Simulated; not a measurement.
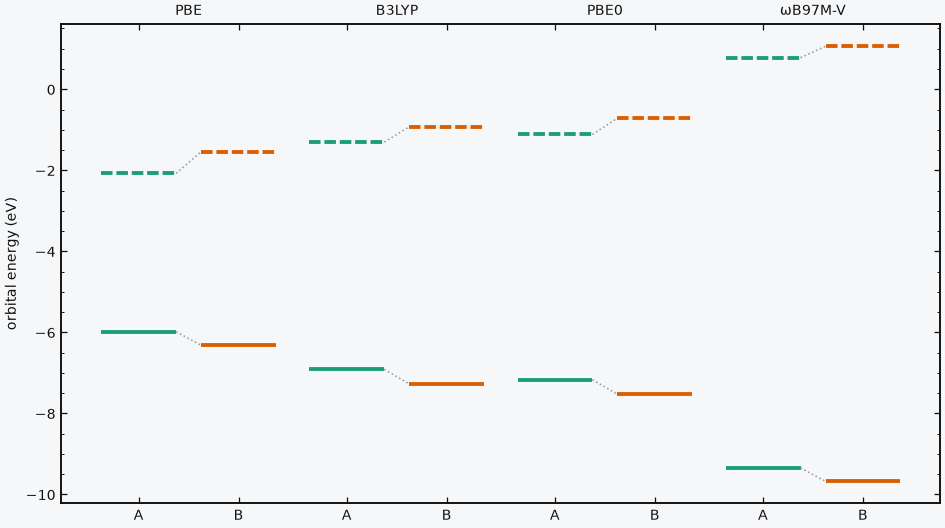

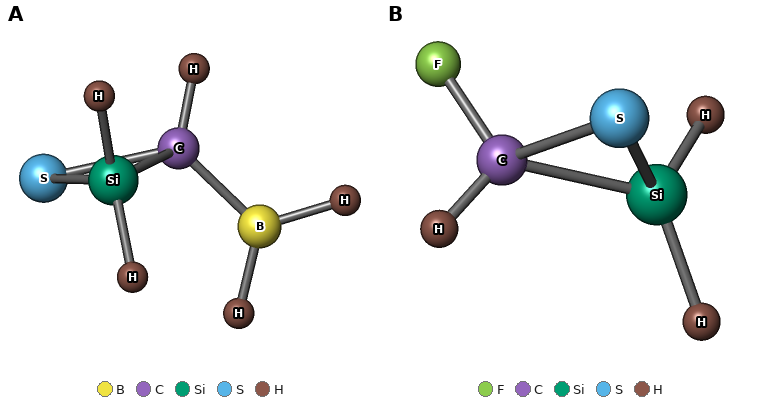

One change: A, CH₅BSSi (SMILES B[C@@H]1[SiH2]S1), becomes B, CH₃FSSi (SMILES F[C@H]1[SiH2]S1). BH₂ on C is replaced by F. HOMO (solid) and LUMO (dashed) computed in def2-TZVPP at PBE0-D4/def2-TZVP geometries, both minima by their frequencies, gas phase. Empty levels above zero depend strongly on the basis.

What does the change do to HOMO and LUMO?

Answer. PBE: the HOMO falls by 0.34 eV, the LUMO rises by 0.54 eV, and the separation goes from 3.91 to 4.78 eV. B3LYP: the HOMO falls by 0.36 eV, the LUMO rises by 0.38 eV, and the separation goes from 5.61 to 6.35 eV. PBE0: the HOMO falls by 0.36 eV, the LUMO rises by 0.40 eV, and the separation goes from 6.05 to 6.81 eV. ωB97M-V: the HOMO falls by 0.33 eV, the LUMO rises by 0.29 eV, and the separation goes from 10.12 to 10.74 eV.

Do the functionals agree on the effect?

Answer. They agree on the direction for both levels; the HOMO shift lies between −0.36 and −0.33 eV and the LUMO shift between 0.29 and 0.54 eV, while the separations themselves differ by up to 6.2 eV between functionals.
